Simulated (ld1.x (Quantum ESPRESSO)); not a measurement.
# Pseudopotential generation for manganese: TM, BLYP, part 2 of 2

Task: generate the file, and judge it by its errors in other configurations, its logarithmic derivatives, its ghosts and its cutoff.

ld1.x (Quantum ESPRESSO) 7.5; BLYP, fully relativistic. Step numbers count through all parts.

## 3. Configuration tests

Mn.test.in reads:

```
 &input
   title='Mn', zed=25., rel=2, dft='BLYP', iswitch=2,
   config='[Ar] 3d5.5 4s1.5 4p0 4f-2', rel_dist='average'
 /
 &test
   file_pseudo='Mn.UPF', nconf=8,
   configts(1)='3d5.5 4s1.5 4p0',
   configts(2)='3d5 4s2 4p0',
   configts(3)='3d5 4s1 4p0',
   configts(4)='3d5 4s0 4p0',
   configts(5)='3d3 4s0 4p0',
   configts(6)='3d6 4s0 4p0',
   configts(7)='3d5 4s1.5 4p0',
   configts(8)='3d4 4s0 4p0'
 /
```

Command:

```
ld1.x < Mn.test.in > Mn.test.out
```

Mn.test.out, the pseudopotential blocks, each with the warnings that came before it:

```text
     ---------------------- Testing the pseudopotential ----------------------

     Mn
     dirac relativistic calculation

     atomic number is 25.00   valence charge is  7.00
     dft =BLYP   lsd =0 sic =0 latt =0  beta=0.20 tr2=1.0E-14
     mesh =1187 r(mesh) = 100.09544 xmin = -7.00 dx = 0.01250

     n l  j  nl             e AE (Ry)       e PS (Ry)    De AE-PS (Ry)
     3 2 1.5 3D   1( 2.20)       -0.35804       -0.35803       -0.00000
     3 2 2.5 3D   1( 3.30)       -0.34988       -0.34988        0.00001
     1 0 0.5 4S   1( 1.50)       -0.33306       -0.33306       -0.00000
     2 1 0.5 4P   1( 0.00)       -0.08102       -0.08102       -0.00000
     2 1 1.5 4P   1( 0.00)       -0.07865       -0.07865        0.00000

     eps = 8.3E-15  iter =  7

     Etot =   -2317.290393 Ry,   -1158.645197 Ha,  -31528.341965 eV
     Etotps =   -36.656942 Ry,     -18.328471 Ha,    -498.743110 eV

     Ekin =      49.081116 Ry,      24.540558 Ha,     667.782600 eV
     Encl =     -73.871640 Ry,     -36.935820 Ha,   -1005.074858 eV
     Ehrt =      27.885951 Ry,      13.942976 Ha,     379.407693 eV
     Ecxc =     -16.240556 Ry,      -8.120278 Ha,    -220.964017 eV
     (Ecc =      -7.234248 Ry,      -3.617124 Ha,     -98.426960 eV)
     Epseu=     -23.511814 Ry,     -11.755907 Ha,    -319.894527 eV

     ---------------------- End of pseudopotential test ----------------------

     BEWARE! Errors in PS-KS equations
     Warning: n=1, l=0 expected 0 nodes, found 1
     Warning: n=2, l=1 expected 0 nodes, found 2
     Warning: n=3, l=2 expected 0 nodes, found 1
     ---------------------- Testing the pseudopotential ----------------------

     Mn
     dirac relativistic calculation

     atomic number is 25.00   valence charge is  7.00
     dft =BLYP   lsd =0 sic =0 latt =0  beta=0.20 tr2=1.0E-14
     mesh =1187 r(mesh) = 100.09544 xmin = -7.00 dx = 0.01250

     n l  j  nl             e AE (Ry)       e PS (Ry)    De AE-PS (Ry)
     3 2 1.5 3D   1( 2.00)       -0.49499       -0.01211       -0.48288  !
     3 2 2.5 3D   1( 3.00)       -0.48630       -0.01188       -0.47442  !
     1 0 0.5 4S   1( 2.00)       -0.36914       -0.36914        0.00000
     2 1 0.5 4P   1( 0.00)       -0.09730       -0.09730        0.00000
     2 1 1.5 4P   1( 0.00)       -0.09446       -0.09446        0.00000

     eps = 8.6E-15  iter = 45

     Etot =   -2317.256109 Ry,   -1158.628055 Ha,  -31527.875509 eV
     Etotps =    -8.032397 Ry,      -4.016198 Ha,    -109.286326 eV
     dEtot_ae =       0.034284 Ry
     dEtot_ps =      28.624546 Ry,   Delta E=     -28.590262 Ry

     Ekin =      -0.798149 Ry,      -0.399074 Ha,     -10.859366 eV
     Encl =       0.000000 Ry,       0.000000 Ha,       0.000000 eV
     Ehrt =       0.000000 Ry,       0.000000 Ha,       0.000000 eV
     Ecxc =      -7.234248 Ry,      -3.617124 Ha,     -98.426960 eV
     (Ecc =      -7.234248 Ry,      -3.617124 Ha,     -98.426960 eV)

     ---------------------- End of pseudopotential test ----------------------

     BEWARE! Errors in PS-KS equations
     ---------------------- Testing the pseudopotential ----------------------

     Mn
     dirac relativistic calculation

     atomic number is 25.00   valence charge is  7.00
     dft =BLYP   lsd =0 sic =0 latt =0  beta=0.20 tr2=1.0E-14
     mesh =1187 r(mesh) = 100.09544 xmin = -7.00 dx = 0.01250

     n l  j  nl             e AE (Ry)       e PS (Ry)    De AE-PS (Ry)
     3 2 1.5 3D   1( 2.00)       -1.09734       -1.80263        0.70529  !
     3 2 2.5 3D   1( 3.00)       -1.08849       -1.79353        0.70504  !
     1 0 0.5 4S   1( 1.00)       -0.87811       -1.08671        0.20860  !
     2 1 0.5 4P   1( 0.00)       -0.53630       -0.69719        0.16089  !
     2 1 1.5 4P   1( 0.00)       -0.53093       -0.69021        0.15928  !

     eps = 8.7E-15  iter = 46

     Etot =   -2316.638633 Ry,   -1158.319316 Ha,  -31519.474316 eV
     Etotps =   -35.930783 Ry,     -17.965391 Ha,    -488.863204 eV
     dEtot_ae =       0.651760 Ry
     dEtot_ps =       0.726160 Ry,   Delta E=      -0.074400 Ry

     Ekin =      47.531359 Ry,      23.765679 Ha,     646.697082 eV
     Encl =     -63.299104 Ry,     -31.649552 Ha,    -861.228178 eV
     Ehrt =      19.317115 Ry,       9.658558 Ha,     262.822741 eV
     Ecxc =     -15.274899 Ry,      -7.637449 Ha,    -207.825583 eV
     (Ecc =      -7.234248 Ry,      -3.617124 Ha,     -98.426960 eV)
     Epseu=     -24.205255 Ry,     -12.102627 Ha,    -329.329267 eV

     ---------------------- End of pseudopotential test ----------------------

     ---------------------- Testing the pseudopotential ----------------------

     Mn
     dirac relativistic calculation

     atomic number is 25.00   valence charge is  7.00
     dft =BLYP   lsd =0 sic =0 latt =0  beta=0.20 tr2=1.0E-14
     mesh =1187 r(mesh) = 100.09544 xmin = -7.00 dx = 0.01250

     n l  j  nl             e AE (Ry)       e PS (Ry)    De AE-PS (Ry)
     3 2 1.5 3D   1( 2.00)       -1.79424       -1.80263        0.00839  !
     3 2 2.5 3D   1( 3.00)       -1.78515       -1.79353        0.00838  !
     1 0 0.5 4S   1( 0.00)       -1.44853       -1.44853        0.00000
     2 1 0.5 4P   1( 0.00)       -1.04633       -1.05153        0.00520  !
     2 1 1.5 4P   1( 0.00)       -1.03847       -1.04408        0.00562  !

     eps = 1.1E-15  iter =  9

     Etot =   -2315.479617 Ry,   -1157.739808 Ha,  -31503.705097 eV
     Etotps =   -34.844075 Ry,     -17.422037 Ha,    -474.077791 eV
     dEtot_ae =       1.810776 Ry
     dEtot_ps =       1.812867 Ry,   Delta E=      -0.002091 Ry

     Ekin =      48.618067 Ry,      24.309033 Ha,     661.482497 eV
     Encl =     -63.299104 Ry,     -31.649552 Ha,    -861.228178 eV
     Ehrt =      19.317115 Ry,       9.658558 Ha,     262.822742 eV
     Ecxc =     -15.274899 Ry,      -7.637449 Ha,    -207.825583 eV
     (Ecc =      -7.234248 Ry,      -3.617124 Ha,     -98.426960 eV)
     Epseu=     -24.205255 Ry,     -12.102627 Ha,    -329.329268 eV

     ---------------------- End of pseudopotential test ----------------------

     ---------------------- Testing the pseudopotential ----------------------

     Mn
     dirac relativistic calculation

     atomic number is 25.00   valence charge is  7.00
     dft =BLYP   lsd =0 sic =0 latt =0  beta=0.20 tr2=1.0E-14
     mesh =1187 r(mesh) = 100.09544 xmin = -7.00 dx = 0.01250

     n l  j  nl             e AE (Ry)       e PS (Ry)    De AE-PS (Ry)
     3 2 1.5 3D   1( 1.20)       -4.46738       -4.58115        0.11377  !
     3 2 2.5 3D   1( 1.80)       -4.45560       -4.56924        0.11364  !
     1 0 0.5 4S   1( 0.00)       -3.14463       -3.14463        0.00000
     2 1 0.5 4P   1( 0.00)       -2.58479       -2.78466        0.19986  !
     2 1 1.5 4P   1( 0.00)       -2.56918       -2.79456        0.22538  !

     eps = 4.2E-15  iter =  7

     Etot =   -2309.360617 Ry,   -1154.680309 Ha,  -31420.451867 eV
     Etotps =   -28.612018 Ry,     -14.306009 Ha,    -389.286341 eV
     dEtot_ae =       7.929776 Ry
     dEtot_ps =       8.044924 Ry,   Delta E=      -0.115148 Ry

     Ekin =      35.255030 Ry,      17.627515 Ha,     479.669121 eV
     Encl =     -41.219607 Ry,     -20.609804 Ha,    -560.821325 eV
     Ehrt =       7.994132 Ry,       3.997066 Ha,     108.765705 eV
     Ecxc =     -12.472298 Ry,      -6.236149 Ha,    -169.694253 eV
     (Ecc =      -7.234248 Ry,      -3.617124 Ha,     -98.426960 eV)
     Epseu=     -18.169276 Ry,      -9.084638 Ha,    -247.205588 eV

     ---------------------- End of pseudopotential test ----------------------

     ---------------------- Testing the pseudopotential ----------------------

     Mn
     dirac relativistic calculation

     atomic number is 25.00   valence charge is  7.00
     dft =BLYP   lsd =0 sic =0 latt =0  beta=0.20 tr2=1.0E-14
     mesh =1187 r(mesh) = 100.09544 xmin = -7.00 dx = 0.01250

     n l  j  nl             e AE (Ry)       e PS (Ry)    De AE-PS (Ry)
     3 2 1.5 3D   1( 2.40)       -0.79523       -0.78836       -0.00687  !
     3 2 2.5 3D   1( 3.60)       -0.78738       -0.78058       -0.00679  !
     1 0 0.5 4S   1( 0.00)       -0.77598       -0.77598        0.00000
     2 1 0.5 4P   1( 0.00)       -0.46556       -0.46914        0.00358
     2 1 1.5 4P   1( 0.00)       -0.46115       -0.46474        0.00359

     eps = 6.6E-15  iter = 17

     Etot =   -2316.746709 Ry,   -1158.373355 Ha,  -31520.944769 eV
     Etotps =   -36.109308 Ry,     -18.054654 Ha,    -491.292159 eV
     dEtot_ae =       0.543684 Ry
     dEtot_ps =       0.547635 Ry,   Delta E=      -0.003951 Ry

     Ekin =      51.540683 Ry,      25.770342 Ha,     701.246716 eV
     Encl =     -71.294710 Ry,     -35.647355 Ha,    -970.013949 eV
     Ehrt =      25.017859 Ry,      12.508930 Ha,     340.385315 eV
     Ecxc =     -16.186180 Ry,      -8.093090 Ha,    -220.224198 eV
     (Ecc =      -7.234248 Ry,      -3.617124 Ha,     -98.426960 eV)
     Epseu=     -25.186960 Ry,     -12.593480 Ha,    -342.686043 eV

     ---------------------- End of pseudopotential test ----------------------

     BEWARE! Errors in PS-KS equations
     ---------------------- Testing the pseudopotential ----------------------

     Mn
     dirac relativistic calculation

     atomic number is 25.00   valence charge is  7.00
     dft =BLYP   lsd =0 sic =0 latt =0  beta=0.20 tr2=1.0E-14
     mesh =1187 r(mesh) = 100.09544 xmin = -7.00 dx = 0.01250

     n l  j  nl             e AE (Ry)       e PS (Ry)    De AE-PS (Ry)
     3 2 1.5 3D   1( 2.00)       -0.78278       -1.80263        1.01986  !
     3 2 2.5 3D   1( 3.00)       -0.77401       -1.79353        1.01952  !
     1 0 0.5 4S   1( 1.50)       -0.61440       -0.61440        0.00000
     2 1 0.5 4P   1( 0.00)       -0.30512       -0.39665        0.09153  !
     2 1 1.5 4P   1( 0.00)       -0.30096       -0.39125        0.09029  !

     eps = 8.6E-15  iter = 26

     Etot =   -2317.011077 Ry,   -1158.505539 Ha,  -31524.541677 eV
     Etotps =   -35.765672 Ry,     -17.882836 Ha,    -486.616754 eV
     dEtot_ae =       0.279316 Ry
     dEtot_ps =       0.891271 Ry,   Delta E=      -0.611955 Ry

     Ekin =      47.696471 Ry,      23.848235 Ha,     648.943543 eV
     Encl =     -63.299104 Ry,     -31.649552 Ha,    -861.228184 eV
     Ehrt =      19.317115 Ry,       9.658558 Ha,     262.822745 eV
     Ecxc =     -15.274899 Ry,      -7.637449 Ha,    -207.825584 eV
     (Ecc =      -7.234248 Ry,      -3.617124 Ha,     -98.426960 eV)
     Epseu=     -24.205255 Ry,     -12.102628 Ha,    -329.329274 eV

     ---------------------- End of pseudopotential test ----------------------

     ---------------------- Testing the pseudopotential ----------------------

     Mn
     dirac relativistic calculation

     atomic number is 25.00   valence charge is  7.00
     dft =BLYP   lsd =0 sic =0 latt =0  beta=0.20 tr2=1.0E-14
     mesh =1187 r(mesh) = 100.09544 xmin = -7.00 dx = 0.01250

     n l  j  nl             e AE (Ry)       e PS (Ry)    De AE-PS (Ry)
     3 2 1.5 3D   1( 1.60)       -3.03336       -3.08760        0.05424  !
     3 2 2.5 3D   1( 2.40)       -3.02296       -3.07710        0.05413  !
     1 0 0.5 4S   1( 0.00)       -2.24472       -2.24472        0.00000
     2 1 0.5 4P   1( 0.00)       -1.75929       -1.79975        0.04045  !
     2 1 1.5 4P   1( 0.00)       -1.74765       -1.79272        0.04507  !

     eps = 8.3E-15  iter =  9

     Etot =   -2313.089427 Ry,   -1156.544714 Ha,  -31471.184914 eV
     Etotps =   -32.424715 Ry,     -16.212358 Ha,    -441.160728 eV
     dEtot_ae =       4.200966 Ry
     dEtot_ps =       4.232227 Ry,   Delta E=      -0.031261 Ry

     Ekin =      43.157819 Ry,      21.578910 Ha,     587.192044 eV
     Encl =     -53.073301 Ry,     -26.536651 Ha,    -722.099049 eV
     Ehrt =      13.383330 Ry,       6.691665 Ha,     182.089486 eV
     Ecxc =     -14.003522 Ry,      -7.001761 Ha,    -190.527618 eV
     (Ecc =      -7.234248 Ry,      -3.617124 Ha,     -98.426960 eV)
     Epseu=     -21.889042 Ry,     -10.944521 Ha,    -297.815591 eV

     ---------------------- End of pseudopotential test ----------------------
```

3 tests gave no usable energy difference (3d5 4s2 4p0; 3d5 4s1 4p0; 3d5 4s1.5 4p0).

Excitation and ionisation energies from 3d5.5 4s1.5 4p0, with the error of the potential.

```csv
valence configuration,charge,ΔE all-electron (eV),error AE − PS (meV)
3d5 4s0 4p0,+2,24.637,-28
3d3 4s0 4p0,+4,107.890,-1567
3d6 4s0 4p0,+1,7.397,-54
3d4 4s0 4p0,+3,57.157,-425
```

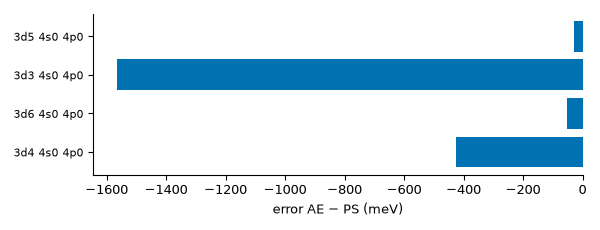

Error of the potential in each test configuration.

## 4. Scattering by logarithmic derivatives

Taken from the files of the generation run. The phase is arctan(r·u′/u) with u = r·R, unwrapped, with energies in Ry. A pole is an energy at which the radial function vanishes at the test radius. The pseudo phase is shifted by a multiple of π to meet the all-electron one at the reference energy. Levels narrower than the energy grid can be missing from the poles. Where the grid stepped over a known ghost or core level, its pole and its step of π were put in at the level's energy. The last column is the largest difference on the grid between −1 and +1 Ry.

| channel | radius (bohr) | reference (Ry) | poles AE | poles PS | window around the reference with phases within 0.05 rad (Ry) | largest difference near zero (rad) |
| --- | --- | --- | --- | --- | --- | --- |
| s | 2.58 | -0.33 | 1.84 | -0.39, 2.03 | -0.4 to 4.1 | 3.120 |
| p1/2 | 2.58 | -0.08 | 2.79 | 1.78, 4.76 | below 0.5 | 0.077 |
| p3/2 | 2.58 | -0.08 | 2.84 | 1.75, 4.76 | below 0.5 | 0.089 |
| d3/2 | 2.58 | -0.36 | -0.18, 4.47 | -0.18, 4.89 | below 1.3 | 0.017 |
| d5/2 | 2.58 | -0.35 | -0.17, 4.48 | -0.17, 4.90 | below 1.3 | 0.017 |
| f5/2 | 2.58 | -0.05 | 4.82 | 4.84 | the whole range | 0.000 |
| f7/2 | 2.58 | -0.05 | 4.82 | 4.84 | the whole range | 0.000 |

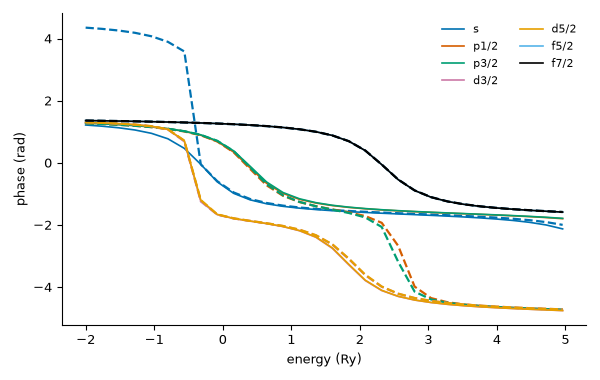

All-electron (solid) and pseudo (dashed) phases against energy.

## 5. Cutoff and ghost test in a Bessel basis

A separate test, outside the generator: the pseudo-atom's Hamiltonian at the reference potential is diagonalised in spherical Bessel functions j_l(qr) that vanish at 20 bohr, with q² up to the cutoff.

All-electron valence levels (Ry): 4s -0.3331, 4p1/2 -0.0810, 4p3/2 -0.0786, 3d3/2 -0.3580, 3d5/2 -0.3499. The lowest levels of each channel (Ry) by cutoff; the last column sums, over occupied levels, occupation times the distance from the level at 400 Ry. A positive value at high cutoff is not a bound level.

| cutoff (Ry) | s #1 | s #2 | p1/2 #1 | p3/2 #1 | d3/2 #1 | d5/2 #1 | f5/2 #1 | f7/2 #1 | Σ f·Δε (mRy) |
| --- | --- | --- | --- | --- | --- | --- | --- | --- | --- |
| 8 | -0.3308 | 0.0003 | -0.0808 | -0.0784 | 0.0486 | 0.0486 | 0.1020 | 0.1020 | 2212.8 |
| 12 | -0.3324 | 0.0002 | -0.0808 | -0.0784 | 0.0483 | 0.0483 | 0.1020 | 0.1020 | 2208.8 |
| 21 | -0.3345 | -0.3290 | -0.0810 | -0.0786 | 0.0474 | 0.0474 | 0.1020 | 0.1020 | 2205.3 |
| 30 | -0.3890 | -0.3322 | -0.0810 | -0.0786 | 0.0450 | 0.0450 | 0.1020 | 0.1020 | 2191.2 |
| 45 | -0.3903 | -0.3329 | -0.0810 | -0.0786 | -0.1294 | -0.1257 | 0.1020 | 0.1020 | 1242.9 |
| 55 | -0.3905 | -0.3329 | -0.0810 | -0.0786 | -0.2868 | -0.2803 | 0.1020 | 0.1020 | 386.7 |
| 80 | -0.3915 | -0.3330 | -0.0810 | -0.0786 | -0.3556 | -0.3476 | 0.1020 | 0.1020 | 13.1 |
| 90 | -0.3915 | -0.3330 | -0.0810 | -0.0786 | -0.3577 | -0.3495 | 0.1020 | 0.1020 | 2.2 |
| 100 | -0.3916 | -0.3331 | -0.0810 | -0.0786 | -0.3578 | -0.3497 | 0.1020 | 0.1020 | 1.2 |
| 140 | -0.3917 | -0.3331 | -0.0810 | -0.0786 | -0.3579 | -0.3498 | 0.1020 | 0.1020 | 0.6 |
| 180 | -0.3917 | -0.3331 | -0.0810 | -0.0786 | -0.3580 | -0.3499 | 0.1020 | 0.1020 | 0.1 |
| 400 | -0.3917 | -0.3331 | -0.0810 | -0.0786 | -0.3580 | -0.3499 | 0.1020 | 0.1020 | 0.0 |

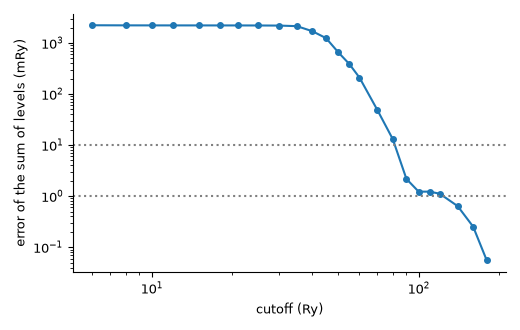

Occupation-weighted error of the valence levels against the cutoff; the dotted lines mark 10 and 1 mRy.

The sum stays within 10 mRy from 90 Ry and within 1 mRy from 140 Ry. The sum leaves out empty levels, which can need more. Ghost test: ghost state, bound below the all-electron valence or empty levels of the same l: s at -5.3 eV.

## 6. Summary of results

The summary covers parts 1 to 2.

| quantity | value |
| --- | --- |
| cutoffs for 10 and 1 mRy, occupied levels | 90 Ry and 140 Ry |
| bound ghosts | s at -5.33 eV |
| largest test error (AE − PS) | -1567 meV, for 3d3 4s0 4p0 (3 tests unsolved) |
| largest phase difference near zero energy, channels read | 3.120 rad |

**Reading.** It has a bound ghost (s), a state that the atom doesn't have, and that rules the file out. The worst unpolarised test, 3d3 4s0 4p0, is off by 1567 meV on 107.9 eV; by total energies transferability rates as poor. That test lies far up in energy; among those under 40 eV, nearer to bonding, the largest error is 54 meV. Of the tests 3 gave no usable energy difference, which is a warning in itself. It counts as hard, with 90 Ry needed at the looser tolerance. The slowest occupied level is 3d: taken alone it needs 90 Ry to come within 1 mRy, against 25 Ry for 4s. Of the channels read, s scatters worst near zero energy, by up to 3.12 rad. A step near π is an extra or missing state, not a misfit of shape. The pseudo curves have poles with no partner nearby in the atom's: s at -0.39 Ry, p1/2 at 1.78 Ry, p3/2 at 1.75 Ry. At positive energy that is a spurious or a displaced resonance.

Cost: the run behind this took 2.9 s (wall time) on one thread (processor not recorded).
